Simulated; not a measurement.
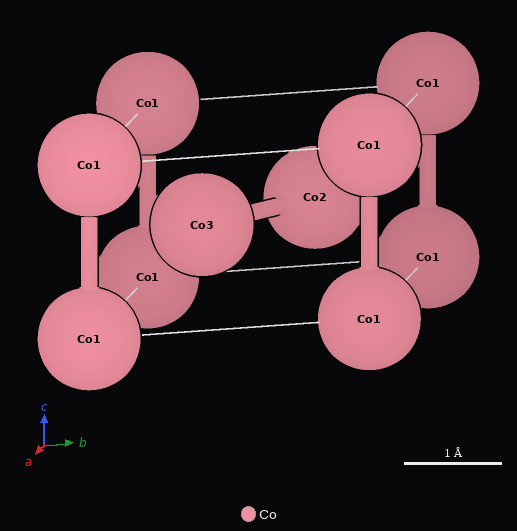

**Figure 1.** The structure (ball-and-stick view of the cell of the calculation, seen slightly off an axis; atoms are numbered from 1 in the order of the input).

## Co: single-point calculation

- system: Co (P6/mmm, 3 atoms in the cell)
- method: DFT, PBE, plane waves, PAW

The run did not end well. Figures and captions count atoms from 1; the log counts them from 0 in places.

Input:
```yaml
crystal:
  lattice:
    - [3.0595422451, 0.0, 0.0]
    - [-1.5297711226, 2.6496413082, 0.0]
    - [0.0, 0.0, 1.840625425]
  atoms:
    - { symbol: Co, position: [0.0, 0.0, 0.0], spin: 1.7 }
    - { symbol: Co, position: [0.3333333333, 0.6666666667, 0.5], spin: 1.7 }
    - { symbol: Co, position: [0.6666666667, 0.3333333333, 0.5], spin: 1.7 }
  symmetry: { detect: false }
magnetization:
  spin_polarized: true
kpoints:
  mp_grid: { grid: [10, 10, 14] }
  band_path:
    path:
      - [0.0, 0.0, 0.0]
      - [0.5, 0.0, 0.0]
      - [0.3333333333, 0.3333333333, 0.0]
      - [0.0, 0.0, 0.0]
      - [0.0, 0.0, 0.5]
      - [0.5, 0.0, 0.5]
      - [0.3333333333, 0.3333333333, 0.5]
      - [0.0, 0.0, 0.5]
      - [0.5, 0.0, 0.5]
    npoints: 8
scf:
  occupations: { method: fermi_dirac, width: 0.05 }
  initial_density: { chi_scale: 0.3 }
hamiltonian:
  xc: pbe
  pseudopotentials: { kind: paw }
output:
  forces: true
  stress: true
  eigenvalues: true
  populations: true
basis:
  ecutwfc: "500 eV"
```

Launched with:
```bash
dft run input.yaml --threads 2 --pin off --max-ram 6144MiB --backend cpu --events-out ev --progress --plain --runs-dir out
```

What the program printed:
```
Engine: dft, aarch64-unknown-linux-gnu
Pseudopotentials: kind: paw
Pseudopotential: Co, paw, valence charge 17, recommended cutoff 420 eV (normal), Co.paw
Functional definition: PBE
  parameter kappa = 0.804
  parameter beta = 0.06672455060314922
  exchange = pbe_x(kappa = kappa, mu = beta*pi^2/3)
  correlation = pbe_c(beta = beta)
Crystal: 3 atoms, lattice volume = 14.921 Å³
Basis set: ecut = 500 eV, 403 PW (Γ), exchange–correlation on 48×48×30 points (8 copies of the dense FFT grid, shifted against one another)
Bands: 34, of which v1, the nominal top of the filled ones, is band 26 counted from 1 (25 counted from 0)
Symmetry: 1 space group operations
k-points: 704 of 1400 (time reversal used)
Non-local potential: Co, projectors of the file, l = 0: 3, l = 1: 2, l = 2: 3, l = 3: 1
PAW form: soft (Blöchl's): semilocal exchange-correlation on the pseudo side does not see the compensation charge
PAW one-centre angular grid: Co, 590 points (default); XC on 64 Gauss nodes
Initial density: superposition of atomic densities (chi_scale 0.3, normalization cell)
Starting moments: Σ|m| = 5.1 μB on 3 of 3 sites
Initial wavefunctions: pseudopotential atomic-orbital guess
Functional: x = pbe(κ = 0.804, μ = 0.2195149727645171), c = pbe(β = 0.06672455060314922)
iter 1 solved again at ethr=2.82e-3 eV; its pass at ethr=3.10e-3 eV (dr2=1.44e0 eV) is discarded
SCF iter   1: F=—  HF=-15307.016708 eV  |F-HF|=—  |Δ(HF+E_count)|=         —  Δρ=3.17e-1 (↑3.17e-1 ↓2.51e-1)  dr2=1.44e0  dr2_m=1.05e1  M=0.925 μB ∫|m|=0.932 μB  β_m=0.30  ethr=2.82e-3  ⟨swp⟩=1.0  Hψ=259739  notcnv=0
Mixer restart at iter 1: flushing history
preconditioner: auto → none  [metal: Δε(μ)=0.005 eV  Ē_g=17.113 eV  σ=0.050 eV  W_gap=0.03  n_scr=6 (ndim 8)  ℏωp=49.9 eV  f_vac=0.000  D(μ)=2.28/eV (n_scr^D=32)  sad-step TF]
SCF iter   2: F=—  HF=-15324.330467 eV  |F-HF|=—  |Δ(HF+E_count)|=    1.73e1  Δρ=2.19e-1 (↑1.98e-1 ↓2.19e-1)  dr2=1.61e-1  dr2_m=5.75e0  M=0.803 μB ∫|m|=0.806 μB  β_m=0.65  ethr=2.82e-3  ⟨swp⟩=3.4  Hψ=74290  notcnv=0
SCF iter   3: F=—  HF=-15352.088292 eV  |F-HF|=—  |Δ(HF+E_count)|=    2.78e1  Δρ=1.86e-1 (↑1.86e-1 ↓1.41e-1)  dr2=9.00e0  dr2_m=3.46e-1  M=0.227 μB ∫|m|=0.235 μB  β_m=0.52  ethr=3.15e-4  ⟨swp⟩=5.8  Hψ=158063  notcnv=0  defer=1673
SCF iter   4: F=—  HF=-15351.363520 eV  |F-HF|=—  |Δ(HF+E_count)|=   7.25e-1  Δρ=1.09e-1 (↑1.05e-1 ↓1.09e-1)  dr2=4.27e0  dr2_m=6.23e-2  M=0.123 μB ∫|m|=0.135 μB  β_m=0.40  ethr=3.15e-4  ⟨swp⟩=5.4  Hψ=145043  notcnv=0  defer=2711
SCF iter   5: F=—  HF=-15350.951537 eV  |F-HF|=—  |Δ(HF+E_count)|=   4.12e-1  Δρ=2.70e-2 (↑1.53e-2 ↓2.70e-2)  dr2=1.22e-1  dr2_m=1.67e-2  M=0.080 μB ∫|m|=0.091 μB  β_m=0.52  ethr=3.15e-4  ⟨swp⟩=4.0  Hψ=115658  notcnv=0  defer=2899
SCF iter   6: F=—  HF=-15350.921691 eV  |F-HF|=—  |Δ(HF+E_count)|=   2.98e-2  Δρ=1.27e-2 (↑1.07e-2 ↓1.27e-2)  dr2=5.30e-2  dr2_m=4.71e-4  M=0.013 μB ∫|m|=0.022 μB  β_m=0.67  ethr=2.39e-4  ⟨swp⟩=2.5  Hψ=61259  notcnv=0  defer=2896
SCF iter   7: F=—  HF=-15350.953117 eV  |F-HF|=—  |Δ(HF+E_count)|=   3.14e-2  Δρ=3.64e-3 (↑3.64e-3 ↓2.82e-3)  dr2=3.08e-3  dr2_m=1.98e-4  M=0.011 μB ∫|m|=0.014 μB  β_m=0.83  ethr=1.04e-4  ⟨swp⟩=3.1  Hψ=60094  notcnv=0  defer=2897
SCF iter   8: F=—  HF=-15350.956130 eV  |F-HF|=—  |Δ(HF+E_count)|=   3.01e-3  Δρ=1.21e-3 (↑1.21e-3 ↓2.88e-4)  dr2=8.79e-5  dr2_m=5.88e-5  M=0.004 μB ∫|m|=0.005 μB  β_m=0.82  ethr=6.04e-6  ⟨swp⟩=2.3  Hψ=71150  notcnv=0  defer=2896
SCF iter   9: F=—  HF=-15350.956110 eV  |F-HF|=—  |Δ(HF+E_count)|=   1.99e-5  Δρ=1.99e-4 (↑1.80e-4 ↓1.99e-4)  dr2=6.62e-6  dr2_m=2.51e-6  M=0.001 μB ∫|m|=0.001 μB  β_m=0.80  ethr=1.72e-7  ⟨swp⟩=2.6  Hψ=86541  notcnv=0  defer=2896
```

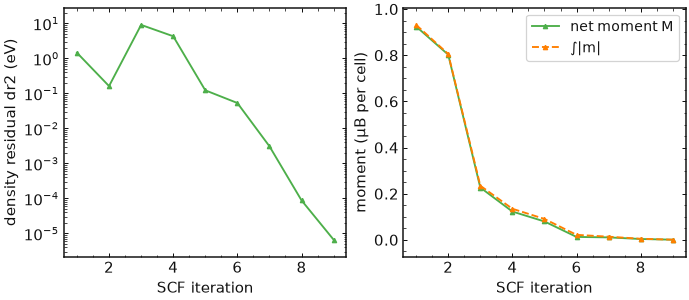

**Figure 2.** Convergence of the self-consistent field: density residual dr2 and magnetic moment against the SCF iteration. The run ended after 9 iterations. The net moment goes from 0.9 to 0.0 μB per cell, and ∫|m| falls to zero.

```
Error: SIGTERM received: cancelled by the caller after 9 completed SCF iterations
```

What the run reported:

```csv
quantity,value
outcome,stopped at the time limit
space group (tolerance 0.01 Å),P6/mmm (191)
hardware,"2 threads of Arm Neoverse N1, 24 GiB of memory available, shared host"
wall time,2 min (CPU time 4 min)
peak memory,1.1 GiB
```

What went wrong:

Settings chosen away from the usual ones: crystal.symmetry = {"detect": false}, basis.ecutwfc = "500 eV", scf.initial_density.chi_scale = 0.3. The run was cut off by its time limit, so the output is incomplete. The program warns: cancelled by the caller after 9 completed SCF iterations.
